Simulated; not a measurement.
Run report: AlCl, energy and gradient calculation

System: AlCl (aluminium monochloride), SMILES [Al][Cl].
Method: wB97X/cc-pVDZ, UKS.

A bond length was changed on purpose from its optimised value. Figures and captions count atoms from 1; the log counts them from 0 in places.

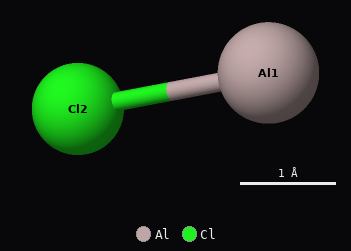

*The input geometry (ball-and-stick view, seen at a tilt; atoms are numbered from 1 in the order of the input). Sticks mark near contacts.*

Input file:
```yaml
crystal:
  periodic: [false, false, false]
  atoms:
    - {symbol: Al, position_ang: [0.000000, 0.000000, -0.212987]}
    - {symbol: Cl, position_ang: [0.000000, 0.000000, 2.130113]}
basis:
  gaussian: {orbitals: cc-pVDZ}
magnetization: {spin_polarized: true}
hamiltonian: {xc: {name: wB97X}}
output: {forces: true}
```

Hardware: 1 thread of Arm Neoverse V1, 24 GiB of memory available, shared host.

Launched with:
```bash
dft run molecule.yaml --threads 1 --pin off --max-ram 2610MiB --events-out events.jsonl --progress --plain --runs-dir runs
```

Log:
```
Functional definition: wB97X
  name "wB97X"
  parameter omega = 0.3/bohr
  parameter cx = 0.157706
  parameter cx1 = 0.726479
  parameter cx2 = 1.04760
  parameter cx3 = -5.70635
  parameter cx4 = 13.2794
  parameter css1 = -4.33879
  parameter css2 = 18.2308
  parameter css3 = -31.7430
  parameter css4 = 17.2901
  parameter cos1 = 2.37031
  parameter cos2 = -11.3995
  parameter cos3 = 6.58405
  parameter cos4 = -3.78132
  exchange = spin_sum(e_x_unif_sr(omega)*poly(b97_u_x, 1 - cx, cx1, cx2, cx3, cx4)) + cx*exact_x_sr(omega)
      + exact_x_lr(omega)
  correlation = spin_sum(e_c_pw_same_spin*poly(b97_u_same, 1, css1, css2, css3, css4))
      + integral(e_c_pw_opposite_spin*poly(b97_u_opposite, 1, cos1, cos2, cos3, cos4))
376 factors; integrals over basis functions are off by at most 6.2e-4 eV
107 factors; integrals over basis functions are off by at most 3.4e-5 eV
mean field evaluation 1: about -19119.3795 eV, gradient 1.2e1 eV
mean field evaluation 2: about -19120.0649 eV, gradient 9.6e0 eV
mean field evaluation 4: about -19120.5596 eV, gradient 1.1e-1 eV
mean field evaluation 8: about -19120.5726 eV, gradient 3.1e-3 eV
mean field -19120.57259353 eV, -702.6680824226 hartree, gradient 5.8e-5 eV, S^2 0.000000; 0 other end points of the search recorded, 0 dependent functions left out
the calculation of the forces begins
reference -19120.57257191 eV, -702.6680816281 hartree; 15, 15 occupied and 21, 21 virtual orbitals, 376 factors
Total energy: -19120.57257191 eV, -702.6680816281 hartree
Atom 0 at     0.000000     0.000000    -0.212987 Å, force     0.000000    -0.000000     1.451427 eV/Å
Atom 1 at     0.000000     0.000000     2.130113 Å, force    -0.000000     0.000000    -1.451427 eV/Å
Dipole moment:    -0.000000    -0.000000    -0.619266 e Å
```

Summary:

- outcome: converged
- total energy: −702.668082 hartree
- basis functions: 36
- largest force: 1.451 eV/Å
- SCF solution under orbital rotations: stable
- dipole moment: 2.97 D
- wall time: 3.3 s
- peak memory: 0.14 GiB
